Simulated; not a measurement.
## 2H-WSSe bilayer, AA: dipole of the cell against applied field, fitted and tested on a withheld row

System: 2H-WSSe bilayer, AA, 2 Se, 2 W and 2 S in the cell. Cell as run: a = 3.219, b = 3.219, c = 28.097 Å, angles 90.0, 90.0, 120.0°, 6 atoms. From the study “2H-WSSe bilayer (AA) in a perpendicular field”.

Method: plane-wave DFT, PBE-D3(BJ), built-in PAW (set soft_1); response to a field along the normal, atoms held; PAW set soft_1. The program's warnings: xc potential rough in thin density. Semilocal functionals give gaps that are too small, and excitons are not included. The field series itself is without spin-orbit coupling.

Computed values, one withheld:

| applied field (V/Å) | dipole of the cell (e·Å) |
| --- | --- |
| -0.05 | -0.0971 |
| 0 | ? |
| 0.05 | -0.0434 |
| 0.1 | -0.0166 |
| 0.2 | 0.0372 |
| 0.3 | 0.0911 |

**Question.** Choose a law, fit it, and give the withheld dipole of the cell (applied field = 0 V/Å).

**Law.** In a weak field the induced dipole is proportional to the field, so the points should lie on a straight line whose intercept is the permanent dipole. In symbols, p = c0 + c1 F, with dipole of the cell in e·Å.

**Fit.** Least squares on 5 rows: the means are 0.12 for F and -0.00576 for the value; the sums about the means are Sxx = 0.073 and Sxy = 0.039251. So c1 = Sxy/Sxx = 0.537685 and c0 = -0.00576 − c1 × 0.12 = -0.070282.

| applied field (V/Å) | computed | fit | computed − fit |
| --- | --- | --- | --- |
| -0.05 | -0.0971 | -0.09717 | 0.00007 |
| 0.05 | -0.0434 | -0.04340 | 0.00000 |
| 0.1 | -0.0166 | -0.01651 | -0.00009 |
| 0.2 | 0.0372 | 0.03725 | -0.00005 |
| 0.3 | 0.0911 | 0.09102 | 0.00008 |

The slope, 0.538 e Å²/V, is the response of the cell; times 14.40 eV Å it is a polarisability volume α of 7.74 Å³. Over the cell's area of 8.971 Å², 4πα/A = 10.8 Å, which in a slab model is d (1 − 1/ε).

**Prediction.** At applied field = 0 V/Å the law predicts -0.07028 e·Å. The computed value is -0.0703 e·Å, within one unit of its last digit of the prediction. The row lies between fitted rows, so this is an interpolation. The miss is of the size of the rounding of the printed values.

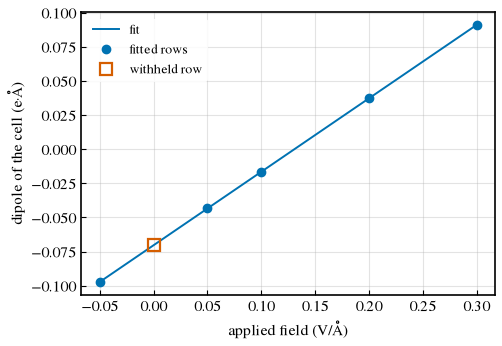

The rows, the fitted law and the withheld row.

Wall times in the study that this comes from, which may hold more runs than are used here (PBE-D3(BJ), WSeS, 6 atoms, k-mesh 18×18×1, cutoff 420 eV), all on 4 threads of Intel Xeon Platinum 8259CL at 2.50GHz (Skylake/Cascade Lake), shared host:

| run | runs | wall time |
| --- | --- | --- |
| SCF, bands and DOS | 2 | 59 s each |
| SCF and bands | 4 | 29 to 31 s each |

[Hosts, paths, dates, database ids (printed as entryN), source tags and the programs' standing remarks are cut or masked in the printed files.]

[Maps of the electrostatic potential energy from the program leave out the sawtooth potential of an applied field or a dipole correction, so their vacuum need not be flat; planar profiles and work functions include it.]
